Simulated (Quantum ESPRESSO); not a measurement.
# Band structure of SnO₂

A single layer of SnO₂ with a hexagonal cell, 2.0 Å from its lowest to its highest nuclei, with a = 3.235 Å in the plane. The bands below were calculated in Quantum ESPRESSO with the PBE functional (a plane-wave cutoff of 1143 eV). Dots are the computed points. Zero is the top of the valence band.

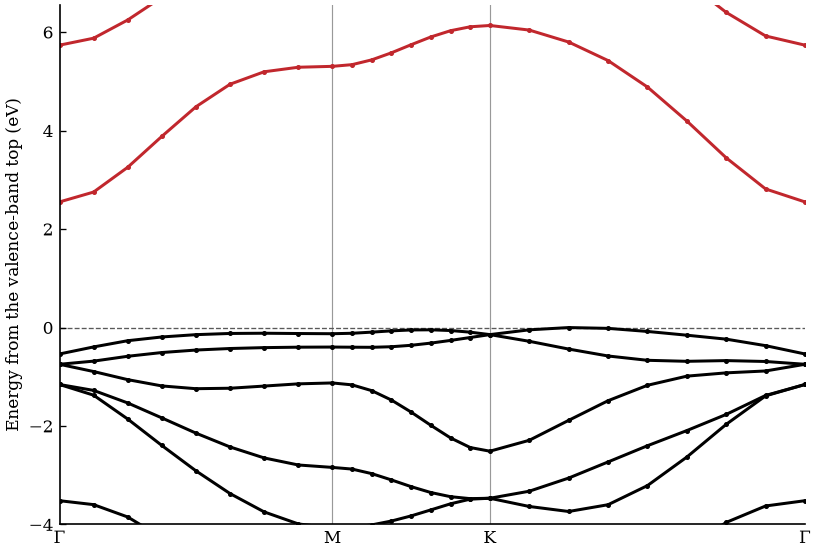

**Where on the path is the highest filled state?** Between K and Γ (about 25 % of the way from K).

**Where does the lowest empty state lie?** At Γ.

**Is the gap on this path direct, and how large is it?** Indirect, 2.55 eV; the smallest vertical gap is 3.09 eV.

Gaps from PBE tend to fall short of measured ones, often by a third or more. Spin–orbit coupling is left out.

Measured cost of this study's runs, whether or not they are used above (Quantum ESPRESSO's pw.x, PBE, SnO2, 3 atoms, cutoff 84 Ry), all on 4 MPI ranks of Arm Neoverse V1, shared host:

| run | k-mesh | wall time |
| --- | --- | --- |
| SCF | 12×12×1 | 23 s |
| bands at fixed density | – | 7.4 s |

Each time is that of one step. Some steps read the files of earlier runs, which need not all be listed here.

[This study's Quantum ESPRESSO runs used version 7.5.]
